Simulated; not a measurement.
# NbSi2N4 monolayer in a perpendicular field

Aim: how the NbSi2N4 monolayer screens a field along its normal, and what the field does to its bands. A positive field points along +c.

Program: an electronic-structure code. Level of theory: plane-wave DFT, PBE-D3(BJ), built-in PAW. Results are calculated unless marked as measured.

## (1) Starting point

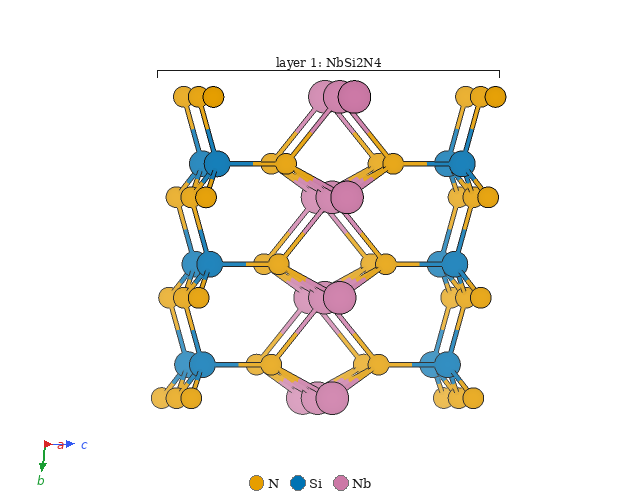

The starting structure, seen from the side, with the c axis across the page (nitrogen orange, silicon blue, niobium pink). 2×3×1 cells are drawn. Bonds to atoms that aren't drawn are left out. Some periodic images of atoms are drawn too.

The cell holds 7 atoms: 4 N, 2 Si and 1 Nb. Cell: a = 2.920 Å, b = 2.920 Å, c = 45.359 Å, α = 90.0°, β = 90.0°, γ = 120.0°. Vacuum lies along c.

Coordinates:

```xyz
7
Lattice="2.9200 0.0000 0.0000 -1.4600 2.5288 0.0000 0.0000 0.0000 45.3587" Properties=species:S:1:pos:R:3
N     0.0000    0.0000   19.1000
Si    0.0000    1.6859   19.5694
N     0.0000    1.6859   21.3194
Nb    0.0000    0.0000   22.6794
N     0.0000    1.6859   24.0393
Si    0.0000    1.6859   25.7893
N     0.0000    0.0000   26.2587
```

## (2) Relaxation

The starting cell is a guess, so the in-plane lattice and the atoms are relaxed first, with the slab cut off from its images along the normal.

input.yaml

```yaml
crystal:
  lattice:
    - [2.92, 0.0, 0.0]
    - [-1.46, 2.5287941791, 0.0]
    - [0.0, 0.0, 45.3587341686]
  atoms:
    - { symbol: "N", position: [0.0, 0.0, 0.4210875888] }
    - { symbol: Si, position: [0.3333333333, 0.6666666667, 0.4314369138] }
    - { symbol: "N", position: [0.3333333333, 0.6666666667, 0.4700182373] }
    - { symbol: Nb, position: [0.0, 0.0, 0.5], spin: 1.0 }
    - { symbol: "N", position: [0.3333333333, 0.6666666667, 0.5299817627] }
    - { symbol: Si, position: [0.3333333333, 0.6666666667, 0.5685630862] }
    - { symbol: "N", position: [0.0, 0.0, 0.5789124112] }
  periodic: [true, true, false]
magnetization:
  spin_polarized: true
kpoints:
  mp_grid: { grid: [12, 12, 1] }
hamiltonian:
  xc: pbe
  dispersion: d3bj
scf:
  occupations: { method: fermi_dirac, width: 0.05 }
  convergence: { dr2_threshold: 1.0e-09 }
relax:
  f_tol: 0.004
  max_steps: 90
  cell: {}
output:
  write_potential: true
  write_density: true
  volumetric_format: npy
```

Command:

```
dft run input.yaml --threads 2 --pin off --max-ram 3072MiB --backend cpu --events-out ev --progress --plain --runs-dir out
```

Numbers of over 12 decimals in the logs are rounded to 6 here.

Log:

```text
Warning: relax.cell: scf.convergence.dr2_threshold = 1e-9 eV is looser than the 2.37753844499e-10 eV advised for a relaxation that steers and ends on the stress (1e-10 eV for each atom of the cell: 7, times the square of relax.cell.stress_2d_tol = 0.05 N/m over 17.2 Å (the atoms' height at the walk's start and 5 Å past either face), 2.914e-2 GPa, over a crystal's default 0.05). What an SCF threshold leaves in a stress goes as its square root, and in the free energy as the threshold itself, and one threshold admits the most on a small cell: [figures from the program's tests cut] Set scf.convergence.dr2_threshold to 2.37753844499e-10 eV or tighter. [rest of the remark cut]
Engine: dft, x86_64-unknown-linux-gnu
Pseudopotentials: kind: paw
Pseudopotential: N, paw, valence charge 5, recommended cutoff 420 eV (normal), N.paw
Pseudopotential: Si, paw, valence charge 4, recommended cutoff 420 eV (normal), Si.paw
Pseudopotential: Nb, paw, valence charge 13, recommended cutoff 420 eV (normal), Nb.paw
Functional definition: PBE
  parameter kappa = 0.804
  parameter beta = 0.066725
  exchange = pbe_x(kappa = kappa, mu = beta*pi^2/3)
  correlation = pbe_c(beta = beta)
Crystal: 7 atoms, lattice volume = 334.932 Å³
Basis set: ecut = 420 eV, 6499 PW (Γ), exchange–correlation on 40×40×640 points (8 copies of the dense FFT grid, shifted against one another)
Bands: 28, of which v1, the nominal top of the filled ones, is band 21 counted from 1 (20 counted from 0)
Symmetry: 12 space group operations
Space group: P-6m2 (ITA 187), of the structure as read, at distance tolerance 6.9e-5 Å
Magnetic group: BNS 187.209 (UNI 1439), of the structure as read, at distance tolerance 6.9e-5 Å
k-points: 19 of 144 (time reversal used)
Non-local potential: N, projectors of the file, l = 0: 2, l = 1: 2, l = 2: 1
Non-local potential: Si, projectors of the file, l = 0: 2, l = 1: 2, l = 2: 2
Non-local potential: Nb, projectors of the file, l = 0: 3, l = 1: 2, l = 2: 2, l = 3: 1
PAW form: soft (Blöchl's): semilocal exchange-correlation on the pseudo side does not see the compensation charge
PAW one-centre angular grid: N, 110 points (default); XC on 64 Gauss nodes
PAW one-centre angular grid: Si, 110 points (default); XC on 64 Gauss nodes
PAW one-centre angular grid: Nb, 590 points (default); XC on 64 Gauss nodes
Initial density: superposition of atomic densities (neutral atoms: chi_scale 0, normalization atom)
Starting moments: Σ|m| = 1 μB on 1 of 7 sites
Initial wavefunctions: pseudopotential atomic-orbital guess
Functional: x = pbe(κ = 0.804, μ = 0.219515), c = pbe(β = 0.066725)
SCF iter   1: F=—  HF=-7376.126603 eV  |F-HF|=—  |Δ(HF+E_count)|=         —  Δρ=4.54e-2 (↑4.54e-2 ↓4.50e-2)  dr2=3.23e1  dr2_m=4.11e-2  M=0.817 μB ∫|m|=0.858 μB  β_m=0.30  ethr=3.10e-3  ⟨swp⟩=14.6  Hψ=9608  notcnv=0  defer=6
Mixer restart at iter 1: flushing history
preconditioner: auto → LDOS  [metal: Δε(μ)=0.054 eV  Ē_g=13.174 eV  σ=0.050 eV  W_gap=0.26  n_scr=26 (ndim 8)  ℏωp=11.7 eV  f_vac=0.754  D(μ)=1.26/eV (n_scr^D=10)]
spin=Collinear: LDOS preconditioning applied to the charge; magnetization (m = ρ↑ − ρ↓) channel mixes plain (no charge-response kernel on spin).
SCF iter   2: F=—  HF=-7368.931207 eV  |F-HF|=—  |Δ(HF+E_count)|=    7.20e0  Δρ=1.84e-2 (↑1.84e-2 ↓1.83e-2)  dr2=5.53e0  dr2_m=1.90e-2  M=0.826 μB ∫|m|=0.863 μB  β_m=0.39  ethr=3.10e-3  ⟨swp⟩=5.2  Hψ=3781  notcnv=0  defer=52
SCF iter   3: F=—  HF=-7367.971551 eV  |F-HF|=—  |Δ(HF+E_count)|=   9.60e-1  Δρ=7.60e-3 (↑7.27e-3 ↓7.60e-3)  dr2=4.04e-1  dr2_m=4.59e-3  M=0.820 μB ∫|m|=0.850 μB  β_m=0.56  ethr=3.10e-3  ⟨swp⟩=5.0  Hψ=3123  notcnv=0  defer=51
SCF iter   4: F=—  HF=-7367.971229 eV  |F-HF|=—  |Δ(HF+E_count)|=   3.22e-4  Δρ=1.84e-3 (↑1.66e-3 ↓1.84e-3)  dr2=3.32e-2  dr2_m=5.37e-4  M=0.835 μB ∫|m|=0.851 μB  β_m=0.58  ethr=9.84e-4  ⟨swp⟩=3.7  Hψ=2056  notcnv=0  defer=48
SCF iter   5: F=—  HF=-7367.976322 eV  |F-HF|=—  |Δ(HF+E_count)|=         —  Δρ=6.28e-4 (↑5.50e-4 ↓6.28e-4)  dr2=1.84e-3  dr2_m=2.54e-4  M=0.853 μB ∫|m|=0.865 μB  β_m=0.58  ethr=8.11e-5  ⟨swp⟩=3.3  Hψ=2757  notcnv=0  defer=48
SCF iter   6: F=—  HF=-7367.978253 eV  |F-HF|=—  |Δ(HF+E_count)|=   1.93e-3  Δρ=4.50e-4 (↑3.41e-4 ↓4.50e-4)  dr2=6.15e-4  dr2_m=2.22e-4  M=0.873 μB ∫|m|=0.885 μB  β_m=0.79  ethr=4.48e-6  ⟨swp⟩=3.3  Hψ=2299  notcnv=0  defer=48
SCF iter   7: F=—  HF=-7367.980724 eV  |F-HF|=—  |Δ(HF+E_count)|=   2.47e-3  Δρ=2.25e-4 (↑1.79e-4 ↓2.25e-4)  dr2=6.76e-5  dr2_m=1.16e-4  M=0.915 μB ∫|m|=0.927 μB  β_m=0.89  ethr=1.50e-6  ⟨swp⟩=3.1  Hψ=2346  notcnv=0  defer=48
SCF iter   8: F=—  HF=-7367.981106 eV  |F-HF|=—  |Δ(HF+E_count)|=   3.82e-4  Δρ=5.78e-5 (↑5.78e-5 ↓5.01e-5)  dr2=3.79e-5  dr2_m=4.02e-6  M=0.936 μB ∫|m|=0.949 μB  β_m=0.83  ethr=1.65e-7  ⟨swp⟩=4.6  Hψ=2849  notcnv=0  defer=48
SCF iter   9: F=—  HF=-7367.981473 eV  |F-HF|=—  |Δ(HF+E_count)|=   3.67e-4  Δρ=3.01e-5 (↑1.86e-5 ↓3.01e-5)  dr2=7.87e-6  dr2_m=1.18e-6  M=0.937 μB ∫|m|=0.950 μB  β_m=0.77  ethr=9.25e-8  ⟨swp⟩=3.9  Hψ=2513  notcnv=0  defer=48
SCF iter  10: F=—  HF=-7367.981475 eV  |F-HF|=—  |Δ(HF+E_count)|=   1.44e-6  Δρ=1.13e-5 (↑9.06e-6 ↓1.13e-5)  dr2=2.31e-7  dr2_m=2.68e-7  M=0.938 μB ∫|m|=0.951 μB  β_m=0.82  ethr=1.92e-8  ⟨swp⟩=3.3  Hψ=2226  notcnv=0  defer=48
SCF iter  11: F=—  HF=-7367.981475 eV  |F-HF|=—  |Δ(HF+E_count)|=   6.58e-7  Δρ=2.39e-6 (↑2.39e-6 ↓2.21e-6)  dr2=1.99e-8  dr2_m=1.29e-8  M=0.938 μB ∫|m|=0.951 μB  β_m=0.82  ethr=5.63e-10  ⟨swp⟩=3.2  Hψ=2465  notcnv=0  defer=48
SCF iter  12: F=—  HF=-7367.981475 eV  |F-HF|=—  |Δ(HF+E_count)|=   1.69e-8  Δρ=8.12e-7 (↑6.84e-7 ↓8.12e-7)  dr2=3.77e-9  dr2_m=1.14e-9  M=0.938 μB ∫|m|=0.951 μB  β_m=0.82  ethr=4.87e-11  ⟨swp⟩=3.6  Hψ=2604  notcnv=0  defer=48
SCF iter  13: F=-7367.981475 eV  HF=-7367.981475 eV  |F-HF|=8.67e-9  |Δ(HF+E_count)|=   2.22e-8  Δρ=2.64e-7 (↑2.47e-7 ↓2.64e-7)  dr2=5.32e-10  dr2_m=7.20e-11  M=0.938 μB ∫|m|=0.951 μB  ethr=2.44e-12  ⟨swp⟩=10.3  Hψ=9725  notcnv=0
SCF 1 converged in 13 iterations: F = -7367.981475 eV  dr2 = 5.32e-10
  greatest PAW one-centre occupation: 0.999 electrons in one spin orbital (limit 2), on the Nb atom at site 3 (counted from 0), in its partial waves of l = 0
relax step   1: F+E_penalty+E_count = -7367.98147548 eV  Δ(F+E_penalty+E_count) = +0.000e0 eV  max|allowed force component| = 1.862e0 eV/Å  Δτ_max = 0.0000 Å  P = +4.957 N/m  Ω = 334.932 Å³  fix = [c, alpha, beta]  reactions: c +0.000 N/m  (13 SCF iters, accepted)
Crystal: 7 atoms, lattice volume = 341.444 Å³
[...]
relax step   5: F+E_penalty+E_count = -7368.24701865 eV  Δ(F+E_penalty+E_count) = -5.597e-4 eV  max|allowed force component| = 4.989e-3 eV/Å  Δτ_max = 0.0030 Å  P = +0.007 N/m  Ω = 341.758 Å³  energy of the carried Pulay correction = -4.342e-3 eV  fix = [c, alpha, beta]  reactions: c +0.000 N/m  (8 SCF iters, accepted)
[...]
relax step   6: F+E_penalty+E_count = -7368.24701414 eV  Δ(F+E_penalty+E_count) = +4.510e-6 eV  max|allowed force component| = 7.332e-5 eV/Å  Δτ_max = 0.0001 Å  P = +0.000 N/m  Ω = 341.766 Å³  energy of the carried Pulay correction = -4.347e-3 eV  fix = [c, alpha, beta]  reactions: c +0.000 N/m  (5 SCF iters, accepted)
[...]
relax step   7: F+E_penalty+E_count = -7368.25193638 eV  Δ(F+E_penalty+E_count) = -4.922e-3 eV  max|allowed force component| = 2.733e-4 eV/Å  Δτ_max = 0.0000 Å  P = +0.135 N/m  Ω = 341.766 Å³  fix = [c, alpha, beta]  reactions: c +0.000 N/m  stress off target by 1.35e-1 N/m on what of the cell is left free  SCF on the basis re-selected at this cell (its energy is not comparable with the rows above)  (6 SCF iters)
[...]
relax step   8: F+E_penalty+E_count = -7368.25186014 eV  Δ(F+E_penalty+E_count) = +7.624e-5 eV  max|allowed force component| = 4.355e-4 eV/Å  Δτ_max = 0.0003 Å  P = +0.002 N/m  Ω = 341.905 Å³  energy of the carried Pulay correction = -8.931e-5 eV  fix = [c, alpha, beta]  reactions: c +0.000 N/m  (6 SCF iters, accepted)
iter 1 solved again at ethr=1.41e-7 eV; its pass at ethr=3.10e-3 eV (dr2=5.78e-5 eV) is discarded
SCF iter   1: F=—  HF=-7368.251903 eV  |F-HF|=—  |Δ(HF+E_count)|=         —  Δρ=9.26e-7 (↑8.90e-7 ↓9.26e-7)  dr2=3.28e-9  dr2_m=7.12e-11  M=0.864 μB ∫|m|=0.880 μB  β_m=0.65  ethr=1.41e-7  ⟨swp⟩=7.4  Hψ=15990  notcnv=0
eigensolver tolerance schedule: the retry pair's looser diagonalisation over-reported the residual by 17611.78 of it (diagonalisation noise at 4.04 of the residual, at the tolerance the schedule requests for it); recorded, not acted on — ethr = c·dr2/N_el stays at c = 1.0e-1
preconditioner: auto → LDOS  [metal: Δε(μ)=0.088 eV  Ē_g=11.863 eV  σ=0.050 eV  W_gap=0.40  n_scr=26 (ndim 8)  ℏωp=11.5 eV  f_vac=0.768  D(μ)=1.42/eV (n_scr^D=12)]
spin=Collinear: LDOS preconditioning applied to the charge; magnetization (m = ρ↑ − ρ↓) channel mixes plain (no charge-response kernel on spin).
SCF iter   2: F=—  HF=-7368.251969 eV  |F-HF|=—  |Δ(HF+E_count)|=   6.64e-5  Δρ=5.61e-7 (↑5.25e-7 ↓5.61e-7)  dr2=3.00e-9  dr2_m=1.98e-11  M=0.864 μB ∫|m|=0.880 μB  β_m=0.37  ethr=8.01e-12  ⟨swp⟩=7.1  Hψ=4965  notcnv=0
SCF iter   3: F=—  HF=-7368.251969 eV  |F-HF|=—  |Δ(HF+E_count)|=  2.91e-10  Δρ=3.81e-7 (↑3.64e-7 ↓3.81e-7)  dr2=5.61e-10  dr2_m=8.40e-12  M=0.864 μB ∫|m|=0.880 μB  β_m=0.69  ethr=7.33e-12  ⟨swp⟩=2.2  Hψ=1543  notcnv=0
SCF iter   4: F=-7368.251969 eV  HF=-7368.251969 eV  |F-HF|=3.27e-10  |Δ(HF+E_count)|=  8.55e-10  Δρ=1.15e-7 (↑1.12e-7 ↓1.15e-7)  dr2=1.10e-10  dr2_m=5.78e-13  M=0.864 μB ∫|m|=0.880 μB  ethr=1.37e-12  ⟨swp⟩=15.7  Hψ=10439  notcnv=0
SCF 9 converged in 4 iterations: F = -7368.251969 eV  dr2 = 1.10e-10
relax step   9: F+E_penalty+E_count = -7368.25196908 eV  Δ(F+E_penalty+E_count) = -1.089e-4 eV  max|allowed force component| = 4.544e-4 eV/Å  Δτ_max = 0.0000 Å  P = +0.003 N/m  Ω = 341.905 Å³  fix = [c, alpha, beta]  reactions: c +0.000 N/m  stress off target by 2.95e-3 N/m on what of the cell is left free  SCF on the basis re-selected at this cell (its energy is not comparable with the rows above)  (4 SCF iters)
basis re-selected at this cell: Δ(F+E_penalty+E_count) = -1.089e-4 eV, ΔP = +0.001 N/m vs the last step (what re-selecting the basis moved, of the pressure what is left beyond the Pulay correction that the steps carried, after the strain that the cell walked since its last selection, with what the two solves' SCF thresholds leave and, on support functions, any second-order correction that the steps lacked; it is no m [...]
WARN: The output density's exchange-correlation potential varies sharply where the density is thin. Do not read a vacuum level from v_tot or v_xc, or from such a field of the output density. On a cell that repeats whose density bears no net charge and no dipole along the vacuum's axis use v_es (v_loc + v_h of the components); under efield.dipole_correction with no amplitude use v_es + v_field, which holds any externa [...]
SCF converged after 4 iterations
Magnetization: 0.8639 μB (20.9320 up, 20.0680 down)
Absolute magnetization: 0.8808 μB (∫|ρ↑−ρ↓|, with the PAW one-centre terms)
Spin contamination: 0.0038 ħ² per cell (⟨S²⟩ above its minimum at these occupations)
Per-site moments (μB) at R_I (Å): [(0.00797996, 0.732723), (0.00365232, 0.720719), (0.00695606, 0.720719), (0.351967, 0.873160), (0.00695606, 0.720719), (0.00365232, 0.720719), (0.00797996, 0.732723)]
Free energy (F): -7368.251969 eV
Harris-Foulkes:  -7368.251969 eV  (|F-HF|=3.27e-10)
Internal energy: -7368.240065 eV  (E = F + TS)
E sigma→0 (E₀):  -7368.246017 eV
Entropy (-TS):   -0.011904 eV (-1.701 meV/atom)
Fermi energy:    -5.447453 eV
--- Per-component energies (eV) ---
  E_band       = -762.098854
  E_kinetic    = 1019.681052
  E_local      = -176782.110739  (includes V_loc(G=0)·N_el)
  E_nonlocal   = 346.839211
  E_hartree    = 87731.418514
  E_xc         = -532.298649
  E_vxc        = -620.153866  (∫ρ·V_xc dr)
  E_paw        = -4608.303899  (= ΣΔE_a)
  E_vpaw       = -189.193439  (= ΣTr[D̂ρ^β])
  E_aug_tail   = 0.000419  (compensation charges beyond the density's cutoff)
  E_ewald      = 85458.398913
  E_disp       = -1.864887  (pairwise vdW)
  E_smearing   = -0.011904  (= −TS)
  E_closure    = -0.000000  (closes the sum)
  Σ components = -7368.251969   (vs F -7368.251969, Δ=0.00e0)
--- Forces (eV/Å), atoms counted from 1 ---
  atom   1  N      0.00000000     0.00000000    -0.00013087
  atom   2  Si     0.00000000    -0.00000000     0.00045440
  atom   3  N     -0.00000000     0.00000000    -0.00009516
  atom   4  Nb     0.00000000     0.00000000     0.00000000
  atom   5  N     -0.00000000     0.00000000     0.00009516
  atom   6  Si     0.00000000    -0.00000000    -0.00045440
  atom   7  N      0.00000000     0.00000000     0.00013087
  max |Σ_I F_I| component: 5.18e-16 eV/Å
--- 2D stress c σ (N/m, compression-positive) ---
        0.002954      -0.000000       0.000000
        0.000000       0.002954       0.000000
        0.000000       0.000000       0.000000
  P = ½ c Tr σ = 0.0030 N/m
--- Band table (eV; the first three rows and the last of 38) ---
  k-point 0 ↑: bands = [... 17 lower, -7.5962, -7.5962, -7.5711, -5.1576, -2.1389, -2.1389, -1.6696, -1.6655, ... 3 higher]
  k-point 1 ↑: bands = [... 17 lower, -7.8313, -7.7283, -7.3674, -5.2256, -2.4182, -2.1406, -1.8513, -1.3442, ... 3 higher]
  k-point 2 ↑: bands = [... 17 lower, -8.0645, -8.0563, -7.4051, -5.6051, -2.4660, -2.1225, -1.8585, -0.8584, ... 3 higher]
  k-point 18 ↓: bands = [... 17 lower, -9.1029, -7.2620, -6.5366, -4.7340, -2.1759, -1.4849, -0.1773, 0.1170, ... 3 higher]
  the weakly bound empty levels are not read free of the cell's end (no_gap_told)
--- Relaxed structure (7 steps of the walk, 7 accepted, 2 SCFs on fresh bases) ---
  F+E_penalty+E_count = -7368.25196908 eV   max|allowed force component| = 4.544e-4 eV/Å   (the final SCF, on the basis selected at the relaxed cell)
  cell:  # Å, volume = 341.9054 Å³
    - [2.950239, 1.6786004900822587e-18, 0]
    - [-1.475119, 2.554982, 0]
    - [0, 0, 45.3587341686]
  atoms:
    - { symbol: N, position: [1.012019907420562e-17, -5.135725556199063e-17, 0.422665] }
    - { symbol: Si, position: [0.333333, 0.666667, 0.433774] }
    - { symbol: N, position: [0.333333, 0.666667, 0.472294] }
    - { symbol: Nb, position: [1.0573552618554962e-17, -5.135725556199063e-17, 0.500000] }
    - { symbol: N, position: [0.333333, 0.666667, 0.527706] }
    - { symbol: Si, position: [0.333333, 0.666667, 0.566226] }
    - { symbol: N, position: [1.102690616290436e-17, -5.135725556199063e-17, 0.577335] }
```

It took 5.3 min on 2 threads of Intel Xeon at 2.70GHz, shared host; peak memory 0.76 GiB.

Relaxation path:

| step | energy less that of the first step (eV) | largest force component (eV/Å) | volume (Å³) |
| --- | --- | --- | --- |
| 1 | 0.0000 | 1.8621 | 334.93 |
| 2 | -0.1915 | 1.0732 | 341.44 |
| 3 | -0.2611 | 0.2547 | 340.28 |
| 4 | -0.2650 | 0.1132 | 341.07 |
| 5 | -0.2655 | 0.0050 | 341.76 |
| 6 | -0.2655 | 0.0001 | 341.77 |
| 7* | -0.2705 | 0.0003 | 341.77 |
| 8 | -0.2704 | 0.0004 | 341.91 |
| 9* | -0.2705 | 0.0005 | 341.91 |

Relaxation steps marked * repeat the geometry before them on a plane-wave basis chosen anew for their cell, so energy and pressure can jump there.

Forces are held to the 12 operations that the run works with; a distortion that breaks them can't arise in this run.

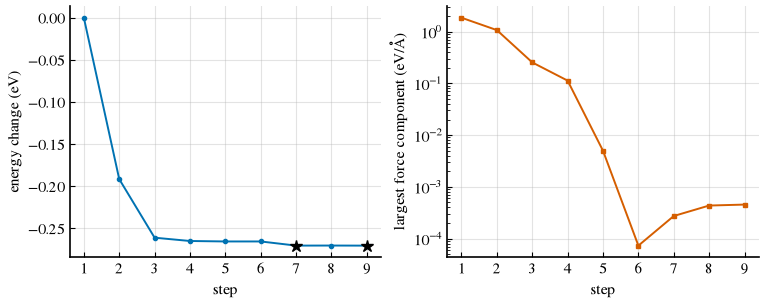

Energy and largest force along the relaxation. Stars mark steps on a basis chosen anew.

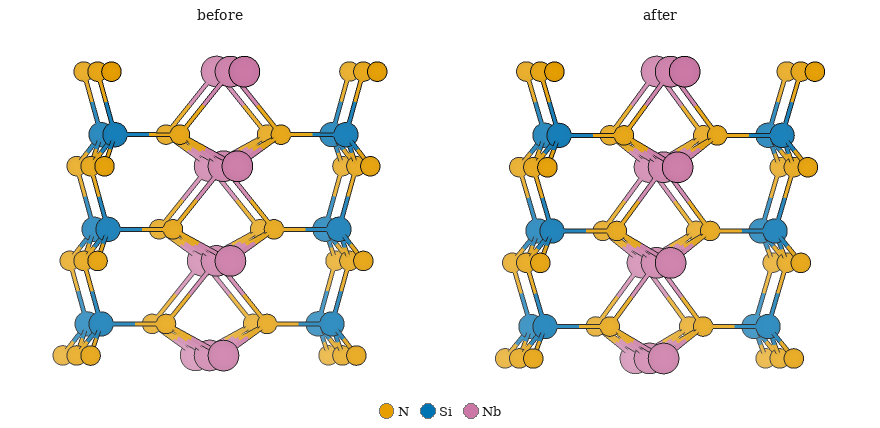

The structure before and after the relaxation, drawn at the same scale. Bonds to atoms that aren't drawn are left out.

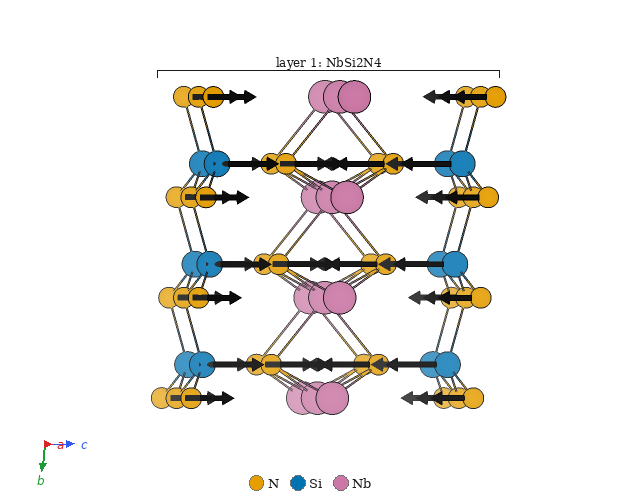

Displacements in the relaxation, exaggerated, measured against the changing cell; the longest in the cell stands for 0.11 Å. Bonds to atoms that aren't drawn are left out. 2×3×1 cells are drawn. Some periodic images of atoms are drawn too.

| cell as run | before | after | change |
| --- | --- | --- | --- |
| a (Å) | 2.920 | 2.950 | +1.0 % |
| b (Å) | 2.920 | 2.950 | +1.0 % |

The atoms that moved most (Å, along periodic axes as changes of fractional coordinates times the final cell, across vacuum about the mean position):

| atom | dx | dy | dz | length |
| --- | --- | --- | --- | --- |
| Si6 | 0.000 | 0.000 | -0.106 | 0.106 |
| Si2 | 0.000 | 0.000 | 0.106 | 0.106 |
| N5 | 0.000 | 0.000 | -0.103 | 0.103 |
| N3 | 0.000 | 0.000 | 0.103 | 0.103 |
| N1 | 0.000 | 0.000 | 0.072 | 0.072 |
| N7 | 0.000 | 0.000 | -0.072 | 0.072 |

The relaxed structure:

```xyz
7
Lattice="2.9502 0.0000 0.0000 -1.4751 2.5550 0.0000 0.0000 0.0000 45.3587" Properties=species:S:1:pos:R:3
N     0.0000    0.0000   19.1715
Si    0.0000    1.7033   19.6755
N     0.0000    1.7033   21.4227
Nb    0.0000    0.0000   22.6794
N     0.0000    1.7033   23.9361
Si    0.0000    1.7033   25.6833
N     0.0000    0.0000   26.1872
```

This step gave:

- energy at zero smearing: -7368.2460 eV
- total moment: 0.8639 μB
- site moments: 0.007980, 0.003652, 0.006956, 0.3520, 0.006956, 0.003652, 0.007980 μB

Site moment by atom:

| atom | site moment (μB) |
| --- | --- |
| N1 | 0.008 |
| Si2 | 0.004 |
| N3 | 0.007 |
| Nb4 | 0.352 |
| N5 | 0.007 |
| Si6 | 0.004 |
| N7 | 0.008 |

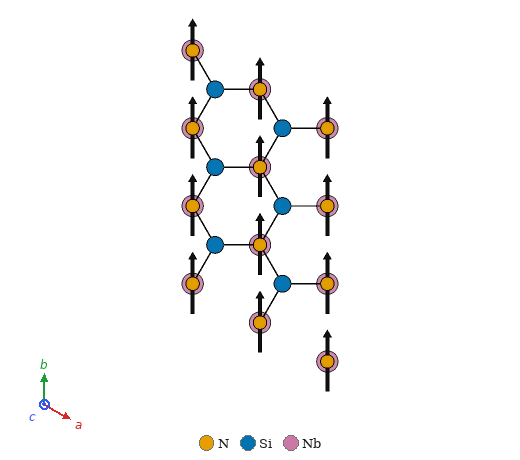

Site moment as arrows, the longest 0.352 μB. Up and down stand for the sign. Arrows give size and sign along the axis of quantisation, drawn up and down the page. Bonds to atoms that aren't drawn are left out. 2×3×1 cells are drawn. Some periodic images of atoms are drawn too.

The lattice constant a goes from 2.920 to 2.950 Å.

(Continued in part 2 of 3.)

[Logs are printed without paths, hosts, clocks, repeated set-up lines and the standing remarks that a program may print on its own settings, such as how far it seeks lower states.]

[Hosts, paths, dates, database ids (printed as entryN), source tags and the programs' standing remarks are cut or masked in the printed files.]

[Maps of the electrostatic potential energy from the program leave out the sawtooth potential of an applied field or a dipole correction, so their vacuum need not be flat; planar profiles and work functions include it.]
